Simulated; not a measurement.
**H + HLi (LiH2) radical: an exchange reaction of three atoms**

A grid of calculations on H + HLi (the system H + HLi), spin multiplicity 2, to see where the energy is lowest and how it rises around there.

Method: UKS B3LYP-D4/aug-cc-pVTZ; program: unnamed code.

### 1 Reference: H radical by itself

input.yaml reads:

```yaml
crystal:
  periodic: [false, false, false]
  atoms:
    - { symbol: H, position_ang: [0.0, 0.0, 0.0] }
magnetization:
  spin_polarized: true
  initial_magnetization: 1
basis:
  gaussian: { orbitals: aug-cc-pVTZ }
hamiltonian:
  xc: { name: B3LYP }
```

Command:

```bash
$ dft run input.yaml --threads 1 --pin off --max-ram 2560MiB --backend cpu --events-out ev --progress --plain --runs-dir out
```

The log of the run:

```text
Warning: RAYON_NUM_THREADS=1 ignored (pool sized by the plan → 1); use --threads N
Engine: dft, aarch64-unknown-linux-gnu
Functional definition: B3LYP
  parameter a0 = 0.2
  parameter ax = 0.72
  parameter ac = 0.81
  exchange = (1 - a0 - ax)*slater_x + ax*b88_x + a0*exact_x
  correlation = (1 - ac)*vwn_rpa_c + ac*lyp_c
64 factors; their error is unknown
mean field evaluation 1: about -13.6670 eV, gradient 1.2e-1 eV
mean field evaluation 2: about -13.6671 eV, gradient 1.3e-2 eV
mean field evaluation 4: about -13.6670 eV, gradient 1.7e-3 eV
mean field evaluation 8: about -13.6670 eV, gradient 6.3e-5 eV
mean field -13.66698636 eV, -0.5022524847 hartree, gradient 6.3e-5 eV, S^2 0.750000; 0 other end points of the search recorded, 0 dependent functions left out
reference -13.66718207 eV, -0.5022596772 hartree; 1, 0 occupied and 22, 23 virtual orbitals, 64 factors
Total energy: -13.66718207 eV, -0.5022596772 hartree
```

Wall time 0.13 s (1 thread of Arm Neoverse V1, shared host); peak memory 0.059 GiB.

### 2 The part LiH alone

input.yaml reads:

```yaml
crystal:
  periodic: [false, false, false]
  atoms:
    - { symbol: H, position_ang: [0.0, 0.0, 0.0] }
    - { symbol: Li, position_ang: [1.59, 0.0, 0.0] }
basis:
  gaussian: { orbitals: aug-cc-pVTZ }
hamiltonian:
  xc: { name: B3LYP }
  dispersion: d4
output:
  forces: true
relax:
  f_tol: 0.003
  max_steps: 120
```

Command:

```bash
$ dft run input.yaml --threads 1 --pin off --max-ram 2560MiB --backend cpu --events-out ev --progress --plain --runs-dir out
```

The log of the run:

```text
Warning: RAYON_NUM_THREADS=1 ignored (pool sized by the plan → 1); use --threads N
The last accepted step is kept in <dir> (removed where the run ends without a failure and the disk answers)
Engine: dft, aarch64-unknown-linux-gnu
Functional definition: B3LYP
  parameter a0 = 0.2
  parameter ax = 0.72
  parameter ac = 0.81
  exchange = (1 - a0 - ax)*slater_x + ax*b88_x + a0*exact_x
  correlation = (1 - ac)*vwn_rpa_c + ac*lyp_c
218 factors; their error is unknown
mean field evaluation 1: about -219.0094 eV, gradient 1.4e1 eV
mean field evaluation 2: about -219.4664 eV, gradient 9.1e0 eV
mean field evaluation 4: about -220.0931 eV, gradient 7.2e-2 eV
mean field evaluation 8: about -220.0730 eV, gradient 2.2e-3 eV
mean field -220.07300231 eV, -8.0875336642 hartree, gradient 3.4e-5 eV, S^2 0.000000; 0 other end points of the search recorded, 0 dependent functions left out
the calculation of the forces begins
reference -220.07322345 eV, -8.0875417908 hartree; 2, 2 occupied and 67, 67 virtual orbitals, 218 factors
relax step   1: F+E_penalty+E_count = -220.09190380 eV  Δ(F+E_penalty+E_count) = +0.000e0 eV  max|allowed force component| = 4.159e-3 eV/Å  Δτ_max = 0.0000 Å  (24 SCF iters, accepted)
these checks for a lower state are left out or cut short: starts, cluster_reference, orbital_swaps, neighbouring_geometries, increment
218 factors; their error is unknown
mean field evaluation 16: about -220.0730 eV, gradient 1.8e-1 eV
mean field -220.07300045 eV, -8.0875335956 hartree, gradient 2.6e-5 eV, S^2 0.000000; 0 other end points of the search recorded, 0 dependent functions left out
the calculation of the forces begins
reference -220.07322160 eV, -8.0875417228 hartree; 2, 2 occupied and 67, 67 virtual orbitals, 218 factors
relax step   2: F+E_penalty+E_count = -220.09190512 eV  Δ(F+E_penalty+E_count) = -1.321e-6 eV  max|allowed force component| = 3.517e-4 eV/Å  Δτ_max = 0.0003 Å  (29 SCF iters, accepted)
218 factors; their error is unknown
mean field evaluation 32: about -220.0931 eV, gradient 7.2e-2 eV
mean field -220.07300045 eV, -8.0875335956 hartree, gradient 2.6e-5 eV, S^2 0.000000; 1 other end points of the search recorded, 0 dependent functions left out
the calculation of the forces begins
reference -220.07322160 eV, -8.0875417228 hartree; 2, 2 occupied and 67, 67 virtual orbitals, 218 factors
Total energy: -220.09212627 eV, -8.0882364566 hartree
Atom 0 at     0.000293     0.000000     0.000000 Å, force     0.000352     0.000000    -0.000000 eV/Å
Atom 1 at     1.589707    -0.000000    -0.000000 Å, force    -0.000352    -0.000000     0.000000 eV/Å
Dipole moment:     1.189574     0.000000     0.000000 e Å
```

Wall time 2.1 s (1 thread of Arm Neoverse V1, shared host); peak memory 0.09 GiB.

The steps of the relaxation:

```csv
step,energy from step 1 (eV),largest force component (eV/Å)
1,0.0000,0.0042
2,0.0000,0.0004
```

The bond:

```csv
bond,before (Å),after (Å),change (Å)
H1–Li2,1.590,1.589,-0.001
```

### 3 Plan of the scan

First coordinate, distance H1–H2: 15 values from 0.592 to 2.192 Å. Second coordinate, distance H2–Li3: 15 values from 1.272 to 2.872 Å.

Nothing else is relaxed (the angle H1–H2–Li3 is fixed at 90 degrees). Energies count from H far from the relaxed HLi (each part in its own basis). Points are written as (first, second).

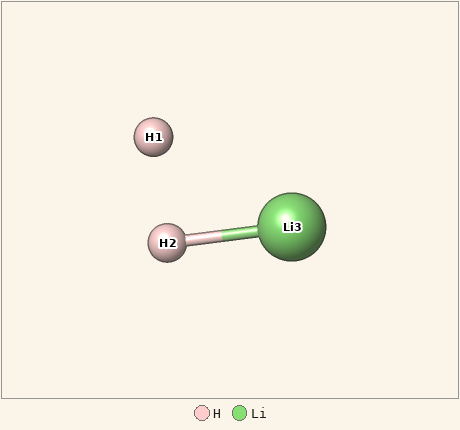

The geometry at (1.124 Å, 1.324 Å).

Of the runs on the grid, 3 are shown in the steps below; the others differ only in the two coordinates.

### 4 The run at (1.124 Å, 1.324 Å)

input.yaml reads:

```yaml
crystal:
  periodic: [false, false, false]
  atoms:
    - { symbol: H, position_ang: [-1.124, 0.0, 0.0] }
    - { symbol: H, position_ang: [0.0, 0.0, 0.0] }
    - { symbol: Li, position_ang: [0.0, 1.324, 0.0] }
magnetization:
  spin_polarized: true
  initial_magnetization: 1
basis:
  gaussian: { orbitals: aug-cc-pVTZ }
hamiltonian:
  xc: { name: B3LYP }
  dispersion: d4
output:
  forces: true
```

Command:

```bash
$ dft run input.yaml --threads 1 --pin off --max-ram 2560MiB --backend cpu --events-out ev --progress --plain --runs-dir out
```

The log of the run:

```text
Warning: RAYON_NUM_THREADS=1 ignored (pool sized by the plan → 1); use --threads N
Engine: dft, aarch64-unknown-linux-gnu
Functional definition: B3LYP
  parameter a0 = 0.2
  parameter ax = 0.72
  parameter ac = 0.81
  exchange = (1 - a0 - ax)*slater_x + ax*b88_x + a0*exact_x
  correlation = (1 - ac)*vwn_rpa_c + ac*lyp_c
282 factors; their error is unknown
mean field evaluation 1: about -233.2946 eV, gradient 1.1e1 eV
mean field evaluation 2: about -234.2304 eV, gradient 5.5e0 eV
mean field evaluation 4: about -234.5368 eV, gradient 1.2e-1 eV
mean field evaluation 8: about -234.5144 eV, gradient 3.3e-2 eV
mean field evaluation 16: about -234.5144 eV, gradient 2.7e-4 eV
mean field evaluation 32: about -234.5144 eV, gradient 4.8e-6 eV
mean field -234.51440032 eV, -8.6182452522 hartree, gradient 4.8e-6 eV, S^2 0.751995; 2 other end points of the search recorded, 0 dependent functions left out
the calculation of the forces begins
reference -234.51465127 eV, -8.6182544744 hartree; 3, 2 occupied and 89, 90 virtual orbitals, 282 factors
Total energy: -234.54810225 eV, -8.6194837754 hartree
Atom 0 at    -1.124000     0.000000     0.000000 Å, force     1.119769     0.453783     0.000000 eV/Å
Atom 1 at     0.000000     0.000000     0.000000 Å, force    -0.734534    -3.044863    -0.000000 eV/Å
Atom 2 at     0.000000     1.324000     0.000000 Å, force    -0.385235     2.591080    -0.000000 eV/Å
Dipole moment:     0.173010     0.776406     0.000000 e Å
```

Wall time 3.1 s (1 thread of Arm Neoverse V1, shared host); peak memory 0.11 GiB.

That is −0.79 eV from the zero.

### 5 The run at (1.242 Å, 1.692 Å)

Edit input.yaml of step 4 so:

```diff
@@ -3,5 +3,5 @@
   atoms:
-    - { symbol: H, position_ang: [-1.124, 0.0, 0.0] }
+    - { symbol: H, position_ang: [-1.242, 0.0, 0.0] }
     - { symbol: H, position_ang: [0.0, 0.0, 0.0] }
-    - { symbol: Li, position_ang: [0.0, 1.324, 0.0] }
+    - { symbol: Li, position_ang: [0.0, 1.692, 0.0] }
 magnetization:
```

Command:

```bash
$ dft run input.yaml --threads 1 --pin off --max-ram 2560MiB --backend cpu --events-out ev --progress --plain --runs-dir out
```

The log of the run:

```text
Warning: RAYON_NUM_THREADS=1 ignored (pool sized by the plan → 1); use --threads N
Engine: dft, aarch64-unknown-linux-gnu
Functional definition: B3LYP
  parameter a0 = 0.2
  parameter ax = 0.72
  parameter ac = 0.81
  exchange = (1 - a0 - ax)*slater_x + ax*b88_x + a0*exact_x
  correlation = (1 - ac)*vwn_rpa_c + ac*lyp_c
282 factors; their error is unknown
mean field evaluation 1: about -233.4675 eV, gradient 9.5e0 eV
mean field evaluation 2: about -234.1001 eV, gradient 6.4e0 eV
mean field evaluation 4: about -234.6356 eV, gradient 2.9e-1 eV
mean field evaluation 8: about -234.6131 eV, gradient 2.2e-1 eV
mean field evaluation 16: about -234.6132 eV, gradient 6.6e-4 eV
mean field evaluation 32: about -234.6132 eV, gradient 4.9e-6 eV
mean field -234.61324056 eV, -8.6218775639 hartree, gradient 1.2e-5 eV, S^2 0.753225; 3 other end points of the search recorded, 0 dependent functions left out
the calculation of the forces begins
reference -234.61348558 eV, -8.6218865682 hartree; 3, 2 occupied and 89, 90 virtual orbitals, 282 factors
Total energy: -234.65841231 eV, -8.6235375951 hartree
Atom 0 at    -1.242000     0.000000     0.000000 Å, force     1.328735     0.479427    -0.000000 eV/Å
Atom 1 at     0.000000     0.000000     0.000000 Å, force    -0.976817     0.022047     0.000000 eV/Å
Atom 2 at     0.000000     1.692000     0.000000 Å, force    -0.351918    -0.501474    -0.000000 eV/Å
Dipole moment:     0.008422     0.953349     0.000000 e Å
```

Wall time 2.8 s (1 thread of Arm Neoverse V1, shared host); peak memory 0.11 GiB.

That is −0.90 eV from the zero.

### 6 Grid point (0.719 Å, 2.872 Å)

Edit input.yaml of step 5 so:

```diff
@@ -3,5 +3,5 @@
   atoms:
-    - { symbol: H, position_ang: [-1.242, 0.0, 0.0] }
+    - { symbol: H, position_ang: [-0.719, 0.0, 0.0] }
     - { symbol: H, position_ang: [0.0, 0.0, 0.0] }
-    - { symbol: Li, position_ang: [0.0, 1.692, 0.0] }
+    - { symbol: Li, position_ang: [0.0, 2.872, 0.0] }
 magnetization:
```

Command:

```bash
$ dft run input.yaml --threads 1 --pin off --max-ram 2560MiB --backend cpu --events-out ev --progress --plain --runs-dir out
```

The log of the run:

```text
Warning: RAYON_NUM_THREADS=1 ignored (pool sized by the plan → 1); use --threads N
Engine: dft, aarch64-unknown-linux-gnu
Functional definition: B3LYP
  parameter a0 = 0.2
  parameter ax = 0.72
  parameter ac = 0.81
  exchange = (1 - a0 - ax)*slater_x + ax*b88_x + a0*exact_x
  correlation = (1 - ac)*vwn_rpa_c + ac*lyp_c
282 factors; their error is unknown
mean field evaluation 1: about -235.6478 eV, gradient 5.8e0 eV
mean field evaluation 2: about -235.9029 eV, gradient 1.4e0 eV
mean field evaluation 4: about -235.9188 eV, gradient 1.1e-1 eV
mean field evaluation 8: about -235.8959 eV, gradient 1.9e-3 eV
mean field -235.89592261 eV, -8.6690152600 hartree, gradient 6.5e-5 eV, S^2 0.750037; 0 other end points of the search recorded, 0 dependent functions left out
the calculation of the forces begins
reference -235.89616902 eV, -8.6690243154 hartree; 3, 2 occupied and 89, 90 virtual orbitals, 282 factors
Total energy: -235.98210524 eV, -8.6721824132 hartree
Atom 0 at    -0.719000     0.000000     0.000000 Å, force    -0.971313    -0.036374     0.000000 eV/Å
Atom 1 at     0.000000     0.000000     0.000000 Å, force     0.962207    -0.029251    -0.000000 eV/Å
Atom 2 at     0.000000     2.872000     0.000000 Å, force     0.009106     0.065624     0.000000 eV/Å
Dipole moment:    -0.044770    -0.259837    -0.000000 e Å
```

It took 1.6 s on 1 thread of Arm Neoverse V1, shared host; peak memory 0.11 GiB.

Energy on the map's scale: −2.22 eV.

### 7 All points together

225 points were computed. Energies in eV, from H far from the relaxed HLi (each part in its own basis):

```
distance H2–Li3 (Å) ↓, distance H1–H2 (Å) →  0.592  0.644  0.719  0.808  0.906  1.012  1.124  1.242  1.365  1.493  1.625  1.761  1.901  2.045  2.192
                                      2.872  −1.65  −2.01  −2.22  −2.17  −1.97  −1.55  −1.03  −0.48   0.01   0.40   0.70   0.91   1.06   1.16   1.21
                                      2.725  −1.63  −2.00  −2.21  −2.16  −1.96  −1.54  −1.03  −0.51  −0.05   0.31   0.57   0.75   0.88   0.95   1.01
                                      2.581  −1.62  −1.98  −2.20  −2.15  −1.96  −1.54  −1.04  −0.54  −0.13   0.19   0.42   0.58   0.67   0.74   0.79
                                      2.441  −1.60  −1.96  −2.18  −2.13  −1.94  −1.53  −1.04  −0.58  −0.21   0.06   0.26   0.38   0.46   0.53   0.58
                                      2.305  −1.57  −1.94  −2.15  −2.11  −1.92  −1.52  −1.05  −0.64  −0.32  −0.08   0.08   0.18   0.26   0.32   0.37
                                      2.173  −1.53  −1.90  −2.12  −2.07  −1.87  −1.49  −1.07  −0.70  −0.43  −0.23  −0.10  −0.01   0.06   0.12   0.18
                                      2.045  −1.45  −1.82  −2.03  −1.99  −1.76  −1.40  −1.04  −0.73  −0.51  −0.34  −0.23  −0.15  −0.08  −0.02   0.04
                                      1.922  −1.39  −1.76  −1.97  −1.93  −1.67  −1.33  −1.01  −0.75  −0.56  −0.42  −0.33  −0.24  −0.17  −0.11  −0.05
                                      1.804  −1.33  −1.70  −1.91  −1.86  −1.61  −1.32  −1.05  −0.83  −0.67  −0.54  −0.45  −0.37  −0.29  −0.23  −0.17
                                      1.692  −1.25  −1.61  −1.82  −1.77  −1.54  −1.30  −1.08  −0.90  −0.76  −0.64  −0.55  −0.46  −0.39  −0.32  −0.25
                                      1.586  −1.12  −1.48  −1.69  −1.64  −1.46  −1.26  −1.08  −0.93  −0.80  −0.69  −0.59  −0.51  −0.43  −0.35  −0.29
                                      1.488  −0.95  −1.30  −1.50  −1.47  −1.34  −1.19  −1.04  −0.90  −0.78  −0.67  −0.57  −0.48  −0.40  −0.32  −0.25
                                      1.399  −0.71  −1.07  −1.26  −1.26  −1.19  −1.08  −0.94  −0.81  −0.69  −0.58  −0.48  −0.39  −0.30  −0.22  −0.15
                                      1.324  −0.44  −0.79  −0.99  −1.02  −1.00  −0.91  −0.79  −0.66  −0.54  −0.43  −0.33  −0.23  −0.14  −0.06   0.02
                                      1.272  −0.19  −0.54  −0.74  −0.82  −0.82  −0.75  −0.63  −0.51  −0.39  −0.28  −0.17  −0.07   0.02   0.11   0.18
```

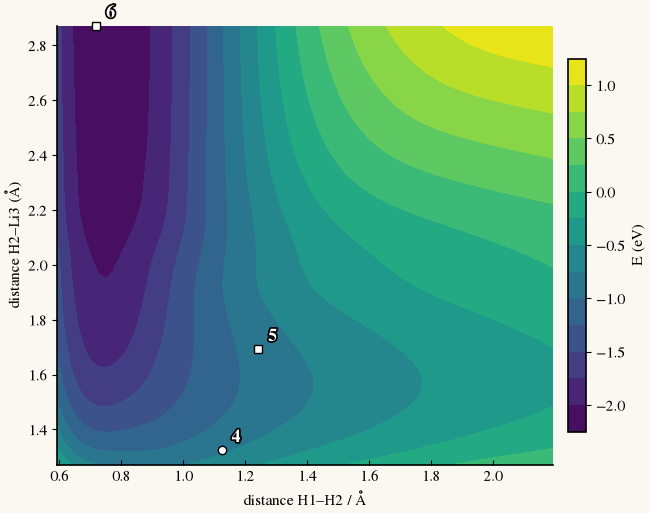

The map; numbers mark the steps of this session that print a point's run. The picture shows filled contours.

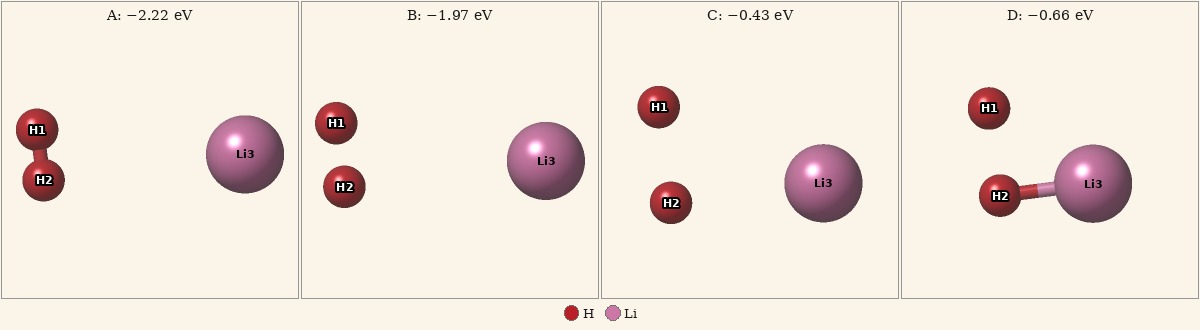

Structures on the grid, at one scale: A at (0.719 Å, 2.872 Å); B at (0.906 Å, 2.872 Å); C at (1.365 Å, 2.173 Å); D at (1.242 Å, 1.324 Å).

On the same grid, dipole moment (D):

| distance H2–Li3 (Å) ↓, distance H1–H2 (Å) → | 0.592 | 0.644 | 0.719 | 0.808 | 0.906 | 1.012 | 1.124 | 1.242 | 1.365 | 1.493 | 1.625 | 1.761 | 1.901 | 2.045 | 2.192 |
| --- | --- | --- | --- | --- | --- | --- | --- | --- | --- | --- | --- | --- | --- | --- | --- |
| 2.872 | 1.2 | 1.2 | 1.3 | 1.3 | 1.3 | 1.4 | 1.3 | 0.9 | 1.5 | 3.1 | 4.7 | 6.2 | 7.4 | 8.9 | 9.4 |
| 2.725 | 1.4 | 1.5 | 1.5 | 1.6 | 1.6 | 1.6 | 1.4 | 1.1 | 2.0 | 3.6 | 5.2 | 6.7 | 8.1 | 9.0 | 9.1 |
| 2.581 | 1.7 | 1.7 | 1.8 | 1.8 | 1.9 | 1.9 | 1.6 | 1.3 | 2.5 | 4.1 | 5.8 | 7.3 | 8.3 | 8.7 | 8.7 |
| 2.441 | 2.0 | 2.0 | 2.1 | 2.1 | 2.2 | 2.1 | 1.7 | 1.7 | 3.0 | 4.7 | 6.3 | 7.6 | 8.2 | 8.4 | 8.3 |
| 2.305 | 2.3 | 2.3 | 2.4 | 2.4 | 2.5 | 2.3 | 1.8 | 2.1 | 3.6 | 5.3 | 6.7 | 7.6 | 7.9 | 8.0 | 8.0 |
| 2.173 | 2.6 | 2.6 | 2.7 | 2.7 | 2.7 | 2.5 | 2.0 | 2.7 | 4.2 | 5.7 | 6.9 | 7.4 | 7.6 | 7.6 | 7.6 |
| 2.045 | 2.9 | 2.9 | 3.0 | 3.0 | 3.0 | 2.5 | 2.3 | 3.3 | 4.8 | 6.1 | 6.8 | 7.1 | 7.2 | 7.3 | 7.2 |
| 1.922 | 3.1 | 3.2 | 3.3 | 3.3 | 3.1 | 2.6 | 2.7 | 3.8 | 5.2 | 6.1 | 6.6 | 6.8 | 6.9 | 6.9 | 6.9 |
| 1.804 | 3.4 | 3.4 | 3.5 | 3.5 | 3.2 | 2.7 | 3.2 | 4.3 | 5.3 | 6.0 | 6.3 | 6.5 | 6.6 | 6.6 | 6.5 |
| 1.692 | 3.6 | 3.6 | 3.7 | 3.7 | 3.2 | 2.9 | 3.6 | 4.6 | 5.3 | 5.8 | 6.0 | 6.2 | 6.2 | 6.2 | 6.2 |
| 1.586 | 3.7 | 3.7 | 3.8 | 3.8 | 3.2 | 3.2 | 3.9 | 4.6 | 5.2 | 5.5 | 5.8 | 5.9 | 5.9 | 6.0 | 5.9 |
| 1.488 | 3.8 | 3.8 | 3.9 | 3.8 | 3.1 | 3.3 | 4.0 | 4.5 | 5.0 | 5.3 | 5.5 | 5.6 | 5.7 | 5.7 | 5.7 |
| 1.399 | 3.8 | 3.9 | 4.0 | 3.7 | 3.0 | 3.4 | 3.9 | 4.4 | 4.8 | 5.1 | 5.3 | 5.4 | 5.5 | 5.5 | 5.5 |
| 1.324 | 3.8 | 3.9 | 4.0 | 3.4 | 2.9 | 3.3 | 3.8 | 4.3 | 4.6 | 4.9 | 5.1 | 5.2 | 5.3 | 5.3 | 5.3 |
| 1.272 | 3.8 | 3.9 | 4.0 | 3.0 | 2.8 | 3.3 | 3.8 | 4.2 | 4.5 | 4.8 | 5.0 | 5.1 | 5.2 | 5.2 | 5.2 |

### 8 Summary of results

```
               quantity                                                                            value
           lowest point                                                     (0.719 Å, 2.872 Å), −2.22 eV
 highest computed point                                     (2.192 Å, 2.872 Å), 3.44 eV above the lowest
      dipole moment (D)  0.9 at (1.242 Å, 2.872 Å) to 9.4 at (2.192 Å, 2.872 Å); 1.3 at the lowest point
time for the whole task                                                  11 min on 1 thread, shared host
```

The lowest computed point is at (0.719 Å, 2.872 Å), −2.22 eV from H far from the relaxed HLi (each part in its own basis). It lies at the edge of the scanned range, so the true minimum may lie outside. The highest computed point, (2.192 Å, 2.872 Å), lies 3.44 eV above the lowest.
